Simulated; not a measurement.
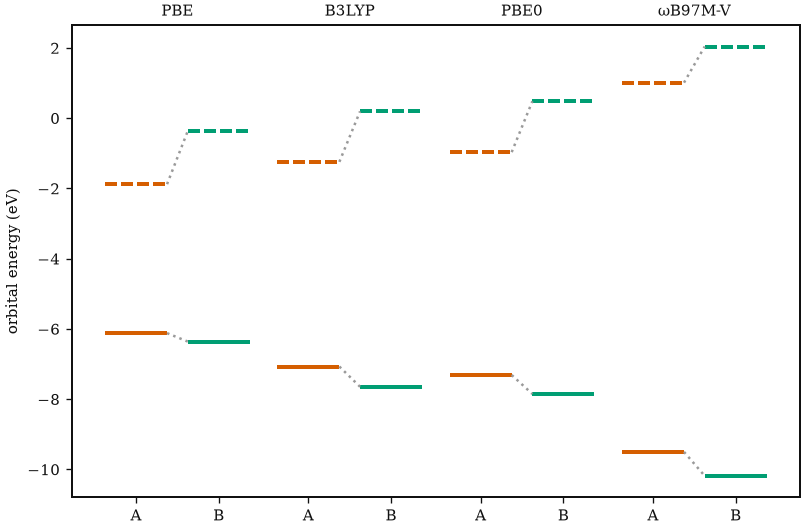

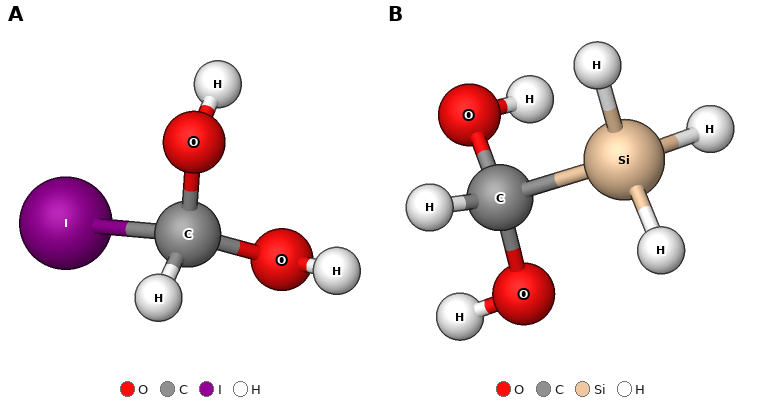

One change: A, CH₃IO₂ (SMILES OC(O)I), becomes B, CH₆O₂Si (SMILES OC(O)[SiH3]). I on C is replaced by SiH₃. HOMO (solid) and LUMO (dashed) computed in def2-TZVPP at PBE0-D4/def2-TZVP geometries, both minima by their frequencies, gas phase. Empty levels above zero depend strongly on the basis.

Q: What does the change do to HOMO and LUMO?

A: PBE: the HOMO falls by 0.24 eV, the LUMO rises by 1.51 eV, and the separation goes from 4.24 to 5.99 eV. B3LYP: the HOMO falls by 0.58 eV, the LUMO rises by 1.44 eV, and the separation goes from 5.83 to 7.84 eV. PBE0: the HOMO falls by 0.54 eV, the LUMO rises by 1.45 eV, and the separation goes from 6.35 to 8.33 eV. ωB97M-V: the HOMO falls by 0.68 eV, the LUMO rises by 1.03 eV, and the separation goes from 10.51 to 12.22 eV.

Q: Do the functionals agree on the effect?

A: They agree on the direction for both levels; the HOMO shift lies between −0.68 and −0.24 eV and the LUMO shift between 1.03 and 1.51 eV, while the separations themselves differ by up to 6.3 eV between functionals.

Note: core potentials past krypton; spin-orbit coupling is left out, and with I it can shift these values.
